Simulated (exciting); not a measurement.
# Electron–core-hole interaction in the S K spectrum of Mo2SeS3, part 2 of 3

Aim: the S K absorption edge of Mo2SeS3 with the electron–hole interaction treated explicitly, and what each term of the kernel does.

exciting sodium; X-ray absorption, core-level Bethe-Salpeter equation, exchange and statically screened direct term, Tamm-Dancoff, all-electron LAPW+lo LDA.

So far. Step 3 (A richer basis for the empty states): Against the first ground state the total energy moves by -13 meV an atom and the gap by 0.00 eV.

## (4) Screening, kernels and BSE for S atom 5

The absorber has nearest neighbours 3 Mo at 2.41 Å and 1 S at 3.08 Å (site symmetry 3m).

File input.xml:

```
<input>
  <title>Mo2SeS3</title>
  <structure speciespath="." autormt="false" epslat="1.0e-5">
    <crystal>
      <basevect>6.0797838006 0.0000000000 0.0000000000</basevect>
      <basevect>-3.0398919004 5.2652472209 0.0000000000</basevect>
      <basevect>0.0000000000 0.0000000000 24.7394736165</basevect>
    </crystal>
    <species speciesfile="Mo.xml" rmt="2.240">
      <atom coord="0.0000000000 0.0000000000 0.2567303400"/>
      <atom coord="0.3333333333 0.6666666667 0.7477152400"/>
    </species>
    <species speciesfile="Se.xml" rmt="2.300">
      <atom coord="0.3333333333 0.6666666667 0.1266664500"/>
    </species>
    <species speciesfile="S.xml" rmt="2.170">
      <atom coord="0.3333333333 0.6666666667 0.3735260600"/>
      <atom coord="0.0000000000 0.0000000000 0.6299167400"/>
      <atom coord="0.0000000000 0.0000000000 0.8654451600"/>
    </species>
  </structure>
  <groundstate do="skip" xctype="LDA_PW" ngridk="6 6 1" rgkmax="7" gmaxvr="14" nempty="8" swidth="0.001" maxscl="100" epsengy="1e-5"/>
  <xs xstype="BSE" ngridk="5 5 1" ngridq="5 5 1" vkloff="0.097 0.273 0.493" rgkmax="7" nempty="54" gqmax="3" lmaxapwwf="5" lmaxemat="2" broad="0.01654" tevout="true">
    <energywindow intv="87.456 89.073" points="439"/>
    <screening screentype="full" nempty="82"/>
    <BSE xas="true" xasspecies="3" xasatom="2" xasedge="K" bsetype="singlet" nstlxas="1 50"/>
    <qpointset>
      <qpoint>0 0 0</qpoint>
    </qpointset>
    <plan>
      <doonly task="xsgeneigvec"/>
      <doonly task="writepmatxs"/>
      <doonly task="scrgeneigvec"/>
      <doonly task="scrwritepmat"/>
      <doonly task="screen"/>
      <doonly task="scrcoulint"/>
      <doonly task="exccoulint"/>
    </plan>
  </xs>
</input>
```

File input.xml for the last start (plan only):

```
  <plan>
    <doonly task="bse"/>
  </plan>
```

On the command line:

```bash
> OMP_NUM_THREADS=1 mpirun -n 4 exciting
> OMP_NUM_THREADS=4 exciting
```

Numbers of over 12 decimals in the logs are rounded to 6 here.

The log of the run:

```text
| EXCITING SODIUM started for task xsgeneigvec ( 301)                          =
One-shot GS runs for BSE calculations
One-shot GS runs for k+qmt/2 grids
Info(xsgeneigvec): Generating eigenvectors for Q-point      1
Info(xsgeneigvec): Generation of eigenvectors finished
| EXCITING SODIUM started for task writepmatxs ( 320)                          =
Info(writepmatxs): Momentum matrix elements finished
| EXCITING SODIUM started for task scrgeneigvec ( 401)                         =
One-shot GS runs for BSE calculations
One-shot GS runs for k+qmt/2 grids
Info(xsgeneigvec): Generating eigenvectors for Q-point      1
Using screening GS parameters.
Info(xsgeneigvec): Generation of eigenvectors finished
| EXCITING SODIUM started for task scrwritepmat ( 420)                         =
Info(writepmatxs): Momentum matrix elements finished
Info(scrwritepmat): Momentum matrix elements for screening finished
| EXCITING SODIUM started for task screen ( 430)                               =
Info(screenlauncher): Calculating screening for unshifted q-grid.
Info(screenlauncher): Number of q points:       7
Info(screenlauncher): lowest (partially)  unoccupied state:     32
Info(screenlauncher): highest (partially) occupied state  :     31
Info(screenlauncher): number of occupied states considered:   31
Info(screenlauncher): number of unoccupied states considered:   83
Info(screenlauncher): Starting loop over q-points
Info(screenlauncher): Screening for unshifted q-grid finished
Info(screenlauncher): Screening finished
| EXCITING SODIUM started for task scrcoulint ( 440)                           =
Info(scrcoulintlauncher): Setting up screened Coulomb interaction matrix W.
Info(scrcoulintlauncher): Using momentum transfer vectors from list :   1 to  1
Info(scrcoulintlauncher): Calculating screened Coulomb interaction matrix W
Info(scrcoulintlauncher): Momentum transfer list index: iqmt=  1
Info(scrcoulintlauncher): Momentum transfer: vqmtl=   0.000   0.000   0.000
Info(scrcoulintlauncher): Calculating RR block of W
Info(scrcoulint): Inspecting occupations...
Info(setranges_modxs): Number of non-reduced k-points:       25
Info(setranges_modxs): Number of states considered:       86
Info(setranges_modxs): Number of (partially) occupied states:       10
Info(setranges_modxs): Highest (partially) occupied states:       31
Info(setranges_modxs): Number of (partially) unoccupied states:       55
Info(setranges_modxs): Lowest (partially) unoccupied states:       32
Info(scrcoulint): Selecting transitions...
Info(select_transitions): Inspecting transitions in the  band interval:
  lowest occupied state:   1
  highest occupied state:   2
  lowest unoccupied state:  32
  highest unoccupied state:  81
  Opening gap with a scissor of:      0.000/H      0.000/eV
Info(select_transitions): Number of participating transitions:    2500
Info(scrcoulint): Size of file SCCLI will be about     0.048429 GB
Info(scrcoulint): Using q-grid
Info(scrcoulint): Number of reduced q-points:      7
Info(scrcoulint): Number of non-reduced q-points:     25
Info(scrcoulint): Calculating W(G1,G2,qr) fourier coefficients
Info(scrcoulint): Calculating W matrix elements
Info(scrcoulintlauncher): Screened coulomb interaction finished for iqmt=   1
| EXCITING SODIUM started for task exccoulint ( 441)                           =
Info(exccoulintlauncher): Setting up exchange interaction matrix V.
Info(exccoulintlauncher): Using momentum transfer vectors from list :   1 to  1
Info(exccoulintlauncher):Calculating exchange interaction matrix V
Info(exccoulintlauncher): Momentum transfer list index: iqmt=  1
Info(exccoulintlauncher): Momentum transfer: vqmtl=   0.000   0.000   0.000
Info(exccoulintlauncher): Calculating RR block of V
Info(exccoulint): Inspecting occupations...
Info(setranges_modxs): Number of non-reduced k-points:       25
Info(setranges_modxs): Number of states considered:       86
Info(setranges_modxs): Number of (partially) occupied states:       10
Info(setranges_modxs): Highest (partially) occupied states:       31
Info(setranges_modxs): Number of (partially) unoccupied states:       55
Info(setranges_modxs): Lowest (partially) unoccupied states:       32
Info(exccoulint): Selecting transitions...
Info(select_transitions): Inspecting transitions in the  band interval:
  lowest occupied state:   1
  highest occupied state:   2
  lowest unoccupied state:  32
  highest unoccupied state:  81
  Opening gap with a scissor of:      0.000/H      0.000/eV
Info(select_transitions): Number of participating transitions:    2500
Info(exccoulint): Size of file EXCLI will be about     0.048429 GB
Info(exccoulint): Generating plane wave matrix elements for momentum transfer iqmt=   1
  Timing (in seconds)	   :     752.134
Info(exccoulint): Generating V matrix elements
Info(exccoulint): Zeroing Coulomb potential at G+qmt index:  1
Info(exccoulintlauncher): Exchange interaction finished for iqmt=   1
| EXCITING SODIUM started for task bse ( 445)                                  =
Info(bselauncher): Init time:    1.616638
Info(bselauncher): Setting up and diagonalizing BSE Hamiltonian.
Info(bselauncher): Using momentum transfer vectors from list :   1 to  1
Info(bselauncher): Distributing qmt-points over   1 processes.
Info(bselauncher): BSE type: singlet
Info(bselauncher): Momentum transfer list index: iqmt=  1
Info(bselauncher): Momentum transfer: vqmtl=   0.000   0.000   0.000
Info(bse): Inspecting occupations...
Info(setranges_modxs): Number of non-reduced k-points:       25
Info(setranges_modxs): Number of states considered:       86
Info(setranges_modxs): Number of (partially) occupied states:       10
Info(setranges_modxs): Highest (partially) occupied states:       31
Info(setranges_modxs): Number of (partially) unoccupied states:       55
Info(setranges_modxs): Lowest (partially) unoccupied states:       32
Info(select_transitions): Inspecting transitions in the  band interval:
  lowest occupied state:   1
  highest occupied state:   2
  lowest unoccupied state:  32
  highest unoccupied state:  81
  Opening gap with a scissor of:      0.000/H      0.000/eV
Info(select_transitions): Number of participating transitions:    2500
Info(bse): Selecting transitions...
Info(bse):bsegap (eV):  2391.918079
Info(bse): Assembling BSE matrix
  RR/RA blocks of global BSE-Hamiltonian:
  Size of the Hamiltonian:    2500
  Number of k-points:      25
  Distributing matrix to   1 processes
  Local matrix shape   2500 x  2500
Info(bse): max local RAM needed for BSE matrices ~     0.093132 GB
Info(setup_bse_block): Setting up RR part of hamiltonian
Info(setup_bse_block): Singlet spin state
Info(bse): Diagonalizing RR Hamiltonian (TDA)
Info(bse): Invoking Lapack routine ZHEEVR
      2500 eigen solutions found in the interval:
         i1=       1 i2=    2500
Info(bse): Writing excition energies and oscillator strengths to text file.
Info(makespectrum_dist): Making spectrum using formula for coupling with time reversed AR basis.
Info(makespectrum_dist): Using formalism for vanishing momentum transfer.
Info(writederived): Writing quantities derived from the macroscopic dielectric function.
Info(bselauncher): Spectrum finished for iqmt=  1
Info(bselauncher): All done for BSE type singlet
```

Run time: 20 min. Hardware: 4 MPI ranks of Intel Xeon at 2.70GHz, shared host.

Wall time by task: xsgeneigvec 11 s, writepmatxs 12 s, scrgeneigvec 7 s, scrwritepmat 8.5 s, screen 2.6 min, scrcoulint 4.1 min, exccoulint 13 min, bse 19 s.

The S K spectrum of S atom 5 (energy from the Kohn–Sham onset, core level to the lowest empty state found on the meshes used, 2391.79 eV; the ground-state mesh sets it, and the shifted mesh has its lowest transition 0.13 eV above it; Im ε scaled to the maximum of the singlet run; cut below the end of the band set):

```csv
E (eV),isotropic,ε ⊥ c,ε ∥ c
-4.0,0.02,0.03,0.02
-3.0,0.04,0.04,0.02
-2.0,0.08,0.10,0.05
-1.0,0.31,0.39,0.14
0.0,1.00,1.14,0.71
1.0,0.44,0.42,0.48
2.0,0.28,0.27,0.31
3.0,0.11,0.10,0.13
4.0,0.07,0.06,0.10
5.0,0.13,0.09,0.22
6.0,0.22,0.16,0.35
7.0,0.28,0.23,0.38
8.0,0.26,0.28,0.21
9.0,0.24,0.29,0.15
10.0,0.29,0.31,0.25
11.0,0.22,0.22,0.23
12.0,0.17,0.18,0.14
13.0,0.20,0.18,0.23
14.0,0.13,0.14,0.12
15.0,0.12,0.12,0.11
16.0,0.15,0.14,0.17
17.0,0.17,0.16,0.20
18.0,0.19,0.22,0.14
19.0,0.18,0.19,0.16
```

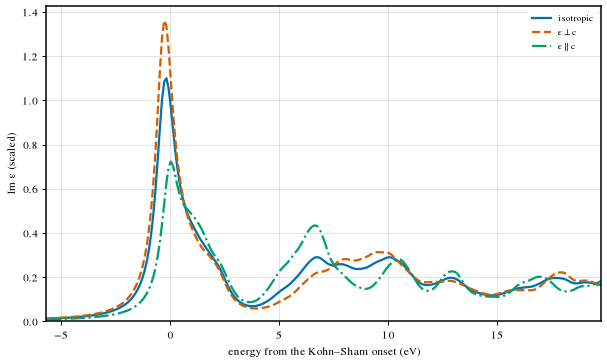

The S K edge of S atom 5.

Maxima (height): -0.2 eV (1.10), 6.8 eV (0.29), 10.1 eV (0.29), 12.9 eV (0.20) and 17.7 eV (0.20).

The Hamiltonian has 2500 rows. The lowest groups of eigenvalues and the brightest ones, on the scale above (the program counts from the shifted mesh's onset, 0.13 eV higher). Core spinors bring spin-forbidden partners, so dark means forbidden by spin or by symmetry, and the shifted mesh splits states that symmetry would keep together:

```csv
energy (eV),states within 10 meV,relative strength
-0.334,2,0.68
-0.280,2,1.00
-0.151,2,0.49
-0.063,2,0.23
-0.006,2,0.43
0.091,2,0.021
0.848,4,0.071
2.236,4,0.068
```

## (5) Screening, kernels and BSE for S atom 4

The absorber has nearest neighbours 3 Mo at 2.41 Å (site symmetry 3m). The screening of the first site is kept.

Edit input.xml of step 4 so:

```diff
@@ -23,5 +23,5 @@
   <xs xstype="BSE" ngridk="5 5 1" ngridq="5 5 1" vkloff="0.097 0.273 0.493" rgkmax="7" nempty="54" gqmax="3" lmaxapwwf="5" lmaxemat="2" broad="0.01654" tevout="true">
-    <energywindow intv="87.456 89.073" points="439"/>
+    <energywindow intv="87.444 89.061" points="439"/>
     <screening screentype="full" nempty="82"/>
-    <BSE xas="true" xasspecies="3" xasatom="2" xasedge="K" bsetype="singlet" nstlxas="1 50"/>
+    <BSE xas="true" xasspecies="3" xasatom="1" xasedge="K" bsetype="singlet" nstlxas="1 50"/>
     <qpointset>
@@ -30,7 +30,3 @@
     <plan>
-      <doonly task="xsgeneigvec"/>
       <doonly task="writepmatxs"/>
-      <doonly task="scrgeneigvec"/>
-      <doonly task="scrwritepmat"/>
-      <doonly task="screen"/>
       <doonly task="scrcoulint"/>
```

File input.xml for the last start (plan only):

```
  <plan>
    <doonly task="bse"/>
  </plan>
```

The log of the run:

```text
| EXCITING SODIUM started for task writepmatxs ( 320)                          =
Info(writepmatxs): Momentum matrix elements finished
| EXCITING SODIUM started for task scrcoulint ( 440)                           =
Info(scrcoulintlauncher): Setting up screened Coulomb interaction matrix W.
Info(scrcoulintlauncher): Using momentum transfer vectors from list :   1 to  1
Info(scrcoulintlauncher): Calculating screened Coulomb interaction matrix W
Info(scrcoulintlauncher): Momentum transfer list index: iqmt=  1
[...]
Info(setup_bse_block): Setting up RR part of hamiltonian
Info(setup_bse_block): Singlet spin state
Info(bse): Diagonalizing RR Hamiltonian (TDA)
Info(bse): Invoking Lapack routine ZHEEVR
      2500 eigen solutions found in the interval:
         i1=       1 i2=    2500
Info(bse): Writing excition energies and oscillator strengths to text file.
Info(makespectrum_dist): Making spectrum using formula for coupling with time reversed AR basis.
Info(makespectrum_dist): Using formalism for vanishing momentum transfer.
Info(writederived): Writing quantities derived from the macroscopic dielectric function.
Info(bselauncher): Spectrum finished for iqmt=  1
Info(bselauncher): All done for BSE type singlet
```

Wall time 20 min (4 MPI ranks).

Wall time by task: writepmatxs 11 s, scrcoulint 3.8 min, exccoulint 15 min, bse 25 s.

The S K spectrum of S atom 4 (energy from the Kohn–Sham onset, core level to the lowest empty state found on the meshes used, 2391.47 eV; the ground-state mesh sets it, and the shifted mesh has its lowest transition 0.13 eV above it; Im ε scaled to the maximum of the singlet run; cut below the end of the band set):

```csv
E (eV),isotropic,ε ⊥ c,ε ∥ c
-4.0,0.02,0.02,0.01
-3.0,0.03,0.03,0.02
-2.0,0.06,0.07,0.04
-1.0,0.17,0.20,0.09
0.0,0.94,1.18,0.44
1.0,0.62,0.62,0.63
2.0,0.31,0.31,0.32
3.0,0.15,0.14,0.17
4.0,0.08,0.06,0.10
5.0,0.13,0.08,0.24
6.0,0.22,0.15,0.36
7.0,0.26,0.19,0.40
8.0,0.25,0.27,0.22
9.0,0.23,0.27,0.16
10.0,0.28,0.31,0.22
11.0,0.23,0.23,0.23
12.0,0.17,0.19,0.14
13.0,0.21,0.19,0.25
14.0,0.16,0.16,0.15
15.0,0.12,0.13,0.11
16.0,0.16,0.16,0.17
17.0,0.17,0.16,0.20
18.0,0.17,0.19,0.14
19.0,0.15,0.16,0.14
```

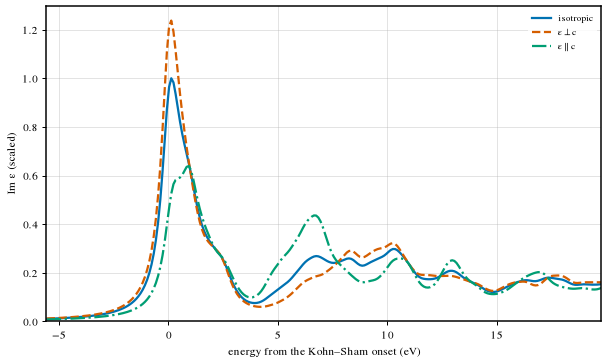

The S K edge of S atom 4.

Maxima (height): 0.1 eV (1.00), 6.7 eV (0.27), 8.2 eV (0.26), 10.3 eV (0.30), 13.0 eV (0.21) and 17.4 eV (0.18).

The Hamiltonian has 2500 rows. The lowest groups of eigenvalues and the brightest ones, on the scale above (the program counts from the shifted mesh's onset, 0.13 eV higher). Core spinors bring spin-forbidden partners, so dark means forbidden by spin or by symmetry, and the shifted mesh splits states that symmetry would keep together:

```csv
energy (eV),states within 10 meV,relative strength
-0.006,2,0.0062
0.031,2,1.00
0.047,2,0.96
0.135,2,0.0038
0.155,2,0.36
0.191,2,0.046
0.277,2,0.12
0.926,2,0.11
1.047,2,0.098
2.530,6,0.11
```

## (6) Independent particles

Edit input.xml of step 5 so:

```diff
@@ -25,3 +25,3 @@
     <screening screentype="full" nempty="82"/>
-    <BSE xas="true" xasspecies="3" xasatom="1" xasedge="K" bsetype="singlet" nstlxas="1 50"/>
+    <BSE xas="true" xasspecies="3" xasatom="1" xasedge="K" bsetype="IP" nstlxas="1 50"/>
     <qpointset>
@@ -30,5 +30,3 @@
     <plan>
-      <doonly task="writepmatxs"/>
-      <doonly task="scrcoulint"/>
-      <doonly task="exccoulint"/>
+      <doonly task="bse"/>
     </plan>
```

On the command line:

```bash
> OMP_NUM_THREADS=4 exciting
```

The log of the run:

```text
| EXCITING SODIUM started for task bse ( 445)                                  =
Info(bselauncher): Init time:    1.733529
Info(bselauncher): Setting up and diagonalizing BSE Hamiltonian.
Info(bselauncher): Using momentum transfer vectors from list :   1 to  1
Info(bselauncher): Distributing qmt-points over   1 processes.
Info(bselauncher): BSE type: IP
Info(bselauncher): Momentum transfer list index: iqmt=  1
Info(bselauncher): Momentum transfer: vqmtl=   0.000   0.000   0.000
Info(bse): Inspecting occupations...
Info(setranges_modxs): Number of non-reduced k-points:       25
[...]
highest unoccupied state:  81
  Opening gap with a scissor of:      0.000/H      0.000/eV
Info(select_transitions): Number of participating transitions:    2500
Info(bse): Selecting transitions...
Info(bse):bsegap (eV):  2391.597204
Info(bse): IP requested, nothing much to do
Info(bse): Writing excition energies and oscillator strengths to text file.
Info(makespectrum_dist): Making spectrum using formula for coupling with time reversed AR basis.
Info(makespectrum_dist): Using formalism for vanishing momentum transfer.
Info(writederived): Writing quantities derived from the macroscopic dielectric function.
Info(bselauncher): Spectrum finished for iqmt=  1
Info(bselauncher): All done for BSE type IP
```

It took 3 s on 4 threads.

Maxima (height): 1.6 eV (0.58), 8.6 eV (0.24), 11.1 eV (0.32), 13.5 eV (0.25) and 18.2 eV (0.23). Against the singlet run the r.m.s. difference is 64 %. Moving the earlier curve by +1.4 eV leaves 30 %. The highest maximum lies at 1.6 eV (0.58), against 0.1 eV (1.00).

## (7) Exchange alone

Edit input.xml of step 6 so:

```diff
@@ -25,3 +25,3 @@
     <screening screentype="full" nempty="82"/>
-    <BSE xas="true" xasspecies="3" xasatom="1" xasedge="K" bsetype="IP" nstlxas="1 50"/>
+    <BSE xas="true" xasspecies="3" xasatom="1" xasedge="K" bsetype="RPA" nstlxas="1 50"/>
     <qpointset>
```

On the command line:

```bash
> OMP_NUM_THREADS=4 exciting
```

The log of the run:

```text
| EXCITING SODIUM started for task bse ( 445)                                  =
Info(bselauncher): Init time:    1.817134
Info(bselauncher): Setting up and diagonalizing BSE Hamiltonian.
Info(bselauncher): Using momentum transfer vectors from list :   1 to  1
Info(bselauncher): Distributing qmt-points over   1 processes.
Info(bselauncher): BSE type: RPA
Info(bselauncher): Momentum transfer list index: iqmt=  1
Info(bselauncher): Momentum transfer: vqmtl=   0.000   0.000   0.000
Info(bse): Inspecting occupations...
Info(setranges_modxs): Number of non-reduced k-points:       25
[...]
Info(setup_bse_block): Setting up RR part of hamiltonian
Info(setup_bse_block): Using RPA approximation
Info(bse): Diagonalizing RR Hamiltonian (TDA)
Info(bse): Invoking Lapack routine ZHEEVR
      2500 eigen solutions found in the interval:
         i1=       1 i2=    2500
Info(bse): Writing excition energies and oscillator strengths to text file.
Info(makespectrum_dist): Making spectrum using formula for coupling with time reversed AR basis.
Info(makespectrum_dist): Using formalism for vanishing momentum transfer.
Info(writederived): Writing quantities derived from the macroscopic dielectric function.
Info(bselauncher): Spectrum finished for iqmt=  1
Info(bselauncher): All done for BSE type RPA
```

Elapsed: 26 s, on 4 threads.

Maxima (height): 1.6 eV (0.58), 8.6 eV (0.24), 11.1 eV (0.32), 13.5 eV (0.25) and 18.2 eV (0.23). The spectrum is that of the independent-particle run within 1 %.

[end of part 2 of 3]

[Banner, clock and machine lines of the logs are left out without a mark of their own.]

[Logs are printed without paths, hosts, clocks, repeated set-up lines and the standing remarks that a program may print on its own settings, such as how far it seeks lower states.]

[Hosts, paths, dates, database ids (printed as entryN), source tags and the programs' standing remarks are cut or masked in the printed files.]
